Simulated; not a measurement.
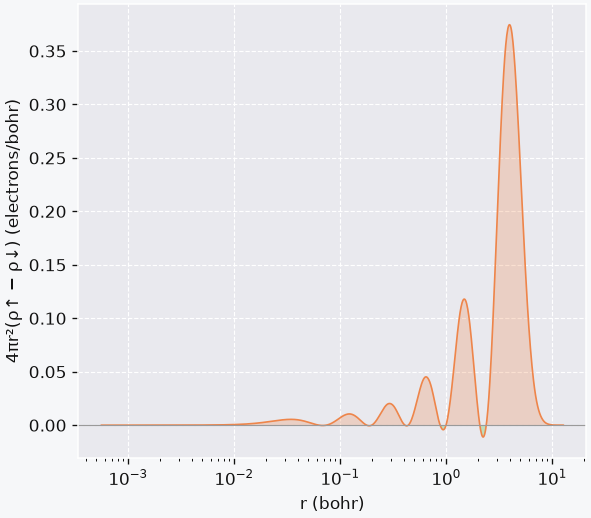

System: the thorium ion Th³⁺, configuration [Rn] 7p1 (high spin). All numbers are computed, not measured: non-relativistic Kohn-Sham, r2SCAN, spin-polarised, spherical densities, point nucleus (the in-house radial solver).

The plot shows the radial spin density.

**Describe it and give its main numbers.**

The curve integrates to 1 unpaired electron, held by 7p (+1). Its largest value, 0.375 electrons/bohr, lies near r = 3.9 bohr. Regions of the opposite sign hold 0.0026 electrons in all, from the polarisation of filled shells. At the nucleus the spin density is 0.579 bohr⁻³.

Run time: the run behind this took 0.22 s of wall time on one thread (processor not recorded).
